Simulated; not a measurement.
**Run report: EuCuO2, geometry relaxation (part 1 of 4)**

EuCuO2 (R-3m, 4 atoms in the cell), computed with DFT r2SCAN + rVV10+U, scalar-relativistic, plane waves, PAW, Ueff = 4 eV on Eu f, spin-polarised.

It belongs to a series of runs on one base structure; here: volume 14.610 Å³/atom.

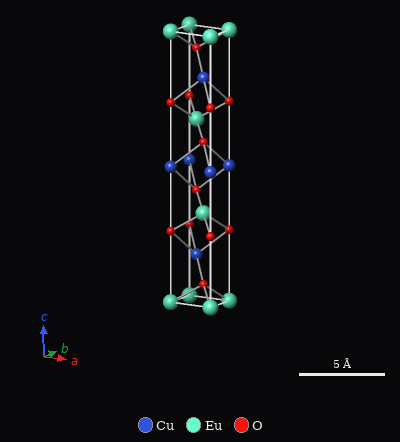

Figure 1. The structure as given in the input (ball-and-stick view of the cell 3 times as large as that of the calculation, set on its symmetry axes, seen slightly off an axis).

Summary:

```json
{"quantity": "outcome", "value": "converged"}
{"quantity": "space group (tolerance 0.01 Å)", "value": "R-3m (166)"}
{"quantity": "electrons treated", "value": "48"}
{"quantity": "free energy", "value": "−16545.8907 eV"}
{"quantity": "Fermi energy", "value": "11.018 eV"}
{"quantity": "gap on the k-point mesh", "value": "0.16 eV"}
{"quantity": "net moment of the cell", "value": "6.00 μB"}
{"quantity": "integrated absolute moment", "value": "6.57 μB"}
{"quantity": "pressure", "value": "−12.82 GPa"}
{"quantity": "final volume", "value": "58.44 Å³"}
{"quantity": "largest force (length of the vector) at the end", "value": "0.001 eV/Å"}
{"quantity": "final cell", "value": "a = 5.597 Å, b = 5.597 Å, c = 5.597 Å, α = 37.56°, β = 37.56°, γ = 37.56°"}
{"quantity": "hardware", "value": "4 threads of Arm Neoverse V2, 24 GiB of memory available, shared host"}
{"quantity": "wall time", "value": "1.7 min (CPU time 6.4 min)"}
{"quantity": "peak memory", "value": "0.89 GiB"}
```

Notes:

DFT+U on an f shell has many self-consistent states, and spin–orbit coupling is left out here. The cell is under a tension of 12.8 GPa at this level, so it is not at its equilibrium volume.

The input:
```yaml
crystal:
  lattice:
    - [1.7687374683, 1.0211810534, 5.3923893128]
    - [-1.7687374683, 1.0211810534, 5.3923893128]
    - [0.0, -2.0423621069, 5.3923893128]
  atoms:
    - { symbol: Cu, position: [0.5, 0.5, 0.5] }
    - { symbol: Eu, position: [0.0, 0.0, 0.0], spin: 6.66 }
    - { symbol: O, position: [0.2625575887, 0.2625575887, 0.2625575887] }
    - { symbol: O, position: [0.7374424113, 0.7374424113, 0.7374424113] }
basis:
  ecutwfc: 500
  ecutrho_ratio: 4
kpoints:
  mp_grid: { grid: [8, 8, 8] }
hamiltonian:
  xc: r2scan
  dispersion: rvv10
  hubbard:
    sites:
      - { species: Eu, l: f, u_eff: 4.0, starting_ns: start.occupation_matrices }
    ns_hold: { iters: 6 }
scf:
  occupations: { method: gaussian, width: 0.05 }
  lower_state_search: "off"
output:
  forces: true
  stress: true
  eigenvalues: true
  populations: true
magnetization:
  spin_polarized: true
relax:
  f_tol: 0.04
  max_steps: 40
  cell: { stress_tol: 0.4, fix: [volume] }
```

Run as:
```bash
dft run input.yaml --threads 4 --pin off --max-ram 6144MiB --backend cpu --events-out ev --progress --plain --runs-dir out
```

What the program printed:
```
basis.fft_grid_basis auto: the FFT boxes are laid along the combinations [[1, 0, -1], [0, 1, -1], [0, 0, 1]] of the cell's own vectors, 3.537, 3.537 and 5.766 Å long. The dense box has 27×27×45 points. Along the cell's own vectors, as sized, it would have 45×45×45, 2.78 times as many. Of the 12 symmetry operations that the crystal satisfies within crystal.symmetry.tolerance (time reversal apart; of a slab, those that keep its plane) the dense box along the cell's own vectors carries 12, and the one as laid loses 8 of those. basis.fft_grid_basis: typed keeps the cell's own vectors: state it where this run's energies or levels are differenced outside the engine with another run's, or held beside a run that keeps those vectors.
Cu: projections on atomic orbitals take those of the free atom [Ne] 3s2 3p6 3d10 4s1, of charge +0.00 (hamiltonian.pseudopotentials.projection_atoms); the dataset's partial waves leave at most 2.0e-6 of an orbital's norm unspanned inside its sphere
Eu: projections on atomic orbitals take those of the free atom [Kr 4d10] 4f7 5s2 5p6 5d0 6s2, of charge +0.00 (hamiltonian.pseudopotentials.projection_atoms); the dataset's partial waves leave at most 1.0e-3 of an orbital's norm unspanned inside its sphere
O: projections on atomic orbitals take those of the free atom [He] 2s2 2p4, of charge +0.00 (hamiltonian.pseudopotentials.projection_atoms); the dataset's partial waves leave at most 1.9e-8 of an orbital's norm unspanned inside its sphere
hamiltonian.hubbard.sites[].starting_ns: atoms 1 take their starting occupation matrices from start.occupation_matrices, whose run converged (SHA-256 )
Engine: dft, aarch64-unknown-linux-gnu
Pseudopotentials: kind: paw
Pseudopotential: Cu, paw, valence charge 19, recommended cutoff 500 eV (meta_gga), Cu.paw
Pseudopotential: Eu, paw, valence charge 17, recommended cutoff 500 eV (meta_gga), Eu.paw
Pseudopotential: O, paw, valence charge 6, recommended cutoff 500 eV (meta_gga), O.paw
Functional definition: r2SCAN+rVV10
  parameter k0 = 0.174
  parameter k1 = 0.065
  parameter a1 = 4.9479
  exchange = r2scan_x(k0 = k0, k1 = k1, a1 = a1)
  correlation = r2scan_c + rvv10(11.95, 0.0093)
Crystal: 4 atoms, lattice volume = 58.438 Å³
Basis set: ecut = 500 eV, 1489 PW (Γ), FFT grids on a1−a3, a2−a3, a3, exchange–correlation on 108×108×180 points (64 copies of the dense FFT grid, shifted against one another)
Bands: 33, of which v1, the nominal top of the filled ones, is band 24 counted from 1 (23 counted from 0)
Symmetry: 12 space group operations
Space group: R-3m (ITA 166), of the structure as read, at distance tolerance 3.9e-5 Å
Magnetic group: BNS 166.97 (UNI 1327), of the structure as read, at distance tolerance 3.9e-5 Å
k-points: 65 of 512
Non-local potential: Cu, projectors of the file, l = 0: 3, l = 1: 2, l = 2: 3, l = 3: 1
Non-local potential: Eu, projectors of the file, l = 0: 3, l = 1: 2, l = 2: 2, l = 3: 3
Non-local potential: O, projectors of the file, l = 0: 2, l = 1: 2, l = 2: 1
PAW form: soft (Blöchl's): semilocal exchange-correlation on the pseudo side does not see the compensation charge
rVV10 density: all electrons in the spheres
PAW frozen core: Cu, regenerated for the run's functional (the file was generated under x = pbe(κ = 0.804, μ = 0.2195149727645171), c = pbe(β = 0.06672455060314922))
PAW frozen core: Eu, regenerated for the run's functional (the file was generated under x = pbe(κ = 0.804, μ = 0.2195149727645171), c = pbe(β = 0.06672455060314922))
PAW frozen core: O, regenerated for the run's functional (the file was generated under x = pbe(κ = 0.804, μ = 0.2195149727645171), c = pbe(β = 0.06672455060314922))
PAW one-centre angular grid: Cu, 590 points (default); XC on 160 Gauss nodes
PAW one-centre angular grid: Eu, 2702 points (default); XC on 160 Gauss nodes
PAW one-centre angular grid: O, 302 points (default); XC on 160 Gauss nodes
Initial density: superposition of atomic densities (chi_scale 0.1, normalization cell, long waves kept (reshape's long-wave potential 0.55 eV rms))
Starting moments: Σ|m| = 6.66 μB on 1 of 4 sites
Initial wavefunctions: pseudopotential atomic-orbital guess
Functional: x = r2scan, c = r2scan + rvv10(b = 11.95, C = 0.0093); τ floored in thin density (d = 2e-4 eV/Å³)
```
